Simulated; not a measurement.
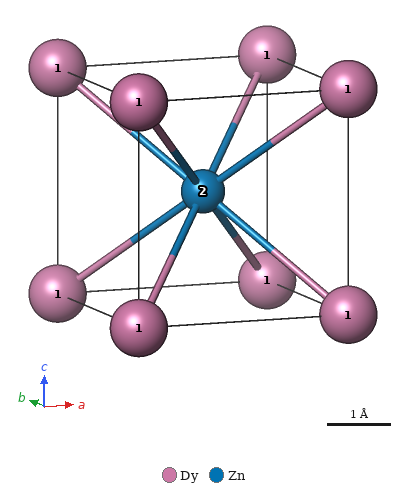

Fig. 1: The input geometry (ball-and-stick view of the cell of the calculation, seen slightly off an axis; atoms are numbered from 1 in the order of the input).

Single-point calculation of DyZn

The run: single-point calculation of DyZn (P4/mmm, 2 atoms in the cell). Method and program: DFT, revPBE, plane waves, PAW.

The structure was built on a prototype by a generator; it need not be a known phase. The run did not end well. Figures and captions count atoms from 1; the log counts them from 0 in places.

## Input file
```yaml
crystal:
  lattice:
    - [3.5955065916, 0.0, 0.0]
    - [0.0, 3.5955065916, 0.0]
    - [0.0, 0.0, 3.661137216]
  atoms:
    - { symbol: Dy, position: [0.0, 0.0, 0.0], spin: 5.0 }
    - { symbol: Zn, position: [0.5, 0.5, 0.5] }
basis:
  ecutwfc: 420
  ecutrho_ratio: 4
kpoints:
  mp_grid: { grid: [15, 15, 12] }
hamiltonian:
  xc: revpbe
scf:
  occupations: { method: gaussian, width: 0.05 }
output:
  forces: true
  stress: true
magnetization:
  spin_polarized: true
```

Launch command:
```bash
dft run input.yaml --threads 2 --pin off --max-ram 2662MiB --backend cpu --events-out ev --progress --plain --runs-dir out
```

## Log
```
Warning: where this run starts from atoms, the 4f shell of Dy (site 0, from 0) starts with a moment of 4.54 μB, by Hund's first rule and in the place of the 5.00 μB that the deck gives it, the electrons of either spin spread evenly over its orbitals. The first iterations hold it so, then one of them chooses the order of the orbitals in the run's own bands; that SCF has its whole band count from the start. To start from spheres of the given moment, with no order chosen, type scf.initial_density.shell_occupations: []
Engine: dft, aarch64-unknown-linux-gnu
Pseudopotentials: kind: paw
Pseudopotential: Dy, paw, valence charge 20, recommended cutoff 420 eV (normal), Dy.paw
Pseudopotential: Zn, paw, valence charge 12, recommended cutoff 420 eV (normal), Zn.paw
Functional definition: revPBE
  parameter kappa = 1.245
  parameter beta = 0.06672455060314922
  exchange = pbe_x(kappa = kappa, mu = beta*pi^2/3)
  correlation = pbe_c(beta = beta)
Crystal: 2 atoms, lattice volume = 47.330 Å³
Basis set: ecut = 420 eV, 933 PW (Γ), exchange–correlation on 50×50×50 points (8 copies of the dense FFT grid, shifted against one another)
Bands: 23, of which v1, the nominal top of the filled ones, is band 16 counted from 1 (15 counted from 0)
Symmetry: 16 space group operations
Space group: P4/mmm (ITA 123), of the structure as read, at distance tolerance 3.6e-5 Å
Magnetic group: BNS 123.339 (UNI 999), of the structure as read, at distance tolerance 3.6e-5 Å
k-points: 252 of 2700
Non-local potential: Dy, projectors of the file, l = 0: 3, l = 1: 2, l = 2: 2, l = 3: 3
Non-local potential: Zn, projectors of the file, l = 0: 2, l = 1: 2, l = 2: 3, l = 3: 1
PAW form: soft (Blöchl's): semilocal exchange-correlation on the pseudo side does not see the compensation charge
PAW frozen core: Dy, regenerated for the run's functional, and the local potential with it (the file was generated under x = pbe(κ = 0.804, μ = 0.2195149727645171), c = pbe(β = 0.06672455060314922))
PAW frozen core: Zn, regenerated for the run's functional, and the local potential with it (the file was generated under x = pbe(κ = 0.804, μ = 0.2195149727645171), c = pbe(β = 0.06672455060314922))
PAW one-centre angular grid: Dy, 590 points (default); XC on 64 Gauss nodes
PAW one-centre angular grid: Zn, 590 points (default); XC on 64 Gauss nodes
Initial density: superposition of atomic densities (chi_scale 0.1, normalization cell, long waves kept (reshape's long-wave potential 0.00 eV rms))
Initial wavefunctions: pseudopotential atomic-orbital guess
Functional: x = revpbe(κ = 1.245, μ = 0.2195149727645171), c = pbe(β = 0.06672455060314922)
SCF iter   1: F=—  HF=-13937.215475 eV  |F-HF|=—  |Δ(HF+E_count)|=         —  Δρ=4.45e-2 (↑4.45e-2 ↓4.33e-2)  dr2=3.22e0  dr2_m=2.03e-2  M=4.599 μB ∫|m|=4.626 μB  β_m=0.30  ethr=3.10e-3  ⟨swp⟩=6.0  Hψ=50462  notcnv=0  defer=16
preconditioner: auto → Kerker (q_TF=auto, 2.556 Å⁻¹)  [metal: Δε(μ)=0.000 eV  Ē_g=9.113 eV  σ=0.050 eV  W_gap=0.00  n_scr=18 (ndim 8)  ℏωp=29.6 eV  f_vac=0.000  D(μ)=37.60/eV (n_scr^D=1356)]
spin=Collinear: Kerker preconditioning applied to the charge; magnetization (m = ρ↑ − ρ↓) channel mixes plain (no charge-response kernel on spin).
SCF iter   2: F=—  HF=-13936.586388 eV  |F-HF|=—  |Δ(HF+E_count)|=   6.29e-1  Δρ=1.44e-2 (↑1.39e-2 ↓1.44e-2)  dr2=4.58e-1  dr2_m=1.49e-2  M=4.599 μB ∫|m|=4.633 μB  β_m=0.34  ethr=3.10e-3  ⟨swp⟩=2.7  Hψ=25371  notcnv=0  defer=412
SCF iter   3: F=—  HF=-13936.498746 eV  |F-HF|=—  |Δ(HF+E_count)|=   8.76e-2  Δρ=1.06e-2 (↑9.65e-3 ↓1.06e-2)  dr2=2.30e-1  dr2_m=8.43e-3  M=4.604 μB ∫|m|=4.639 μB  β_m=0.52  ethr=1.43e-3  ⟨swp⟩=1.9  Hψ=16311  notcnv=0  defer=295
SCF iter   4: F=—  HF=-13936.502209 eV  |F-HF|=—  |Δ(HF+E_count)|=   3.46e-3  Δρ=5.01e-3 (↑3.46e-3 ↓5.01e-3)  dr2=1.25e-2  dr2_m=1.83e-3  M=4.631 μB ∫|m|=4.666 μB  β_m=0.76  ethr=7.18e-4  ⟨swp⟩=2.3  Hψ=21146  notcnv=0  defer=295
SCF iter   5: F=—  HF=-13936.457165 eV  |F-HF|=—  |Δ(HF+E_count)|=   4.50e-2  Δρ=3.32e-3 (↑1.45e-3 ↓3.32e-3)  dr2=9.62e-3  dr2_m=8.85e-4  M=4.682 μB ∫|m|=4.710 μB  β_m=0.88  ethr=3.89e-5  ⟨swp⟩=2.2  Hψ=26551  notcnv=0  defer=247
SCF iter   6: F=—  HF=-13936.416401 eV  |F-HF|=—  |Δ(HF+E_count)|=         —  Δρ=4.38e-3 (↑1.07e-3 ↓4.38e-3)  dr2=4.49e-3  dr2_m=2.79e-3  M=4.704 μB ∫|m|=4.739 μB  β_m=0.88  ethr=3.01e-5  ⟨swp⟩=2.4  Hψ=23184  notcnv=0  defer=247
```

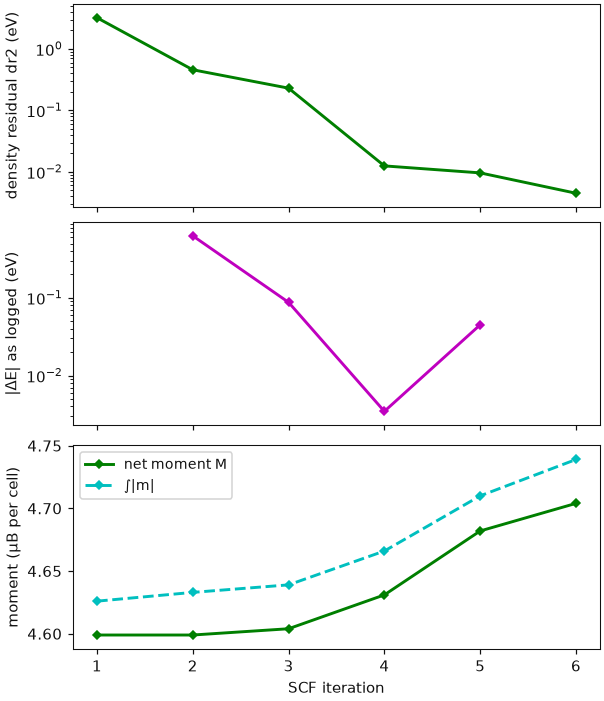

Fig. 2: Convergence of the self-consistent field: density residual dr2, size of the energy change and magnetic moment against the SCF iteration. The run ended after 6 iterations. The net moment goes from 4.6 to 4.7 μB per cell.

```
Mixer restart at iter 6: flushing history
Error: SIGTERM received: cancelled by the caller after 6 completed SCF iterations
```

## What the run reported

```json
{"quantity": "outcome", "value": "stopped at the time limit"}
{"quantity": "space group (tolerance 0.01 Å)", "value": "P4/mmm (123)"}
{"quantity": "hardware", "value": "2 threads of Arm Neoverse V1, 24 GiB of memory available, shared host"}
{"quantity": "wall time", "value": "38 s (CPU time 75 s)"}
{"quantity": "peak memory", "value": "0.66 GiB"}
```

## Diagnosis

Settings chosen away from the usual ones: kpoints.mp_grid.grid = [15, 15, 12], hamiltonian.xc = "revpbe". The run was cut off by its time limit, so the output is incomplete. Warnings of the run: an open shell starts evenly filled, which can trap a high state; cancelled by the caller after 6 completed SCF iterations.
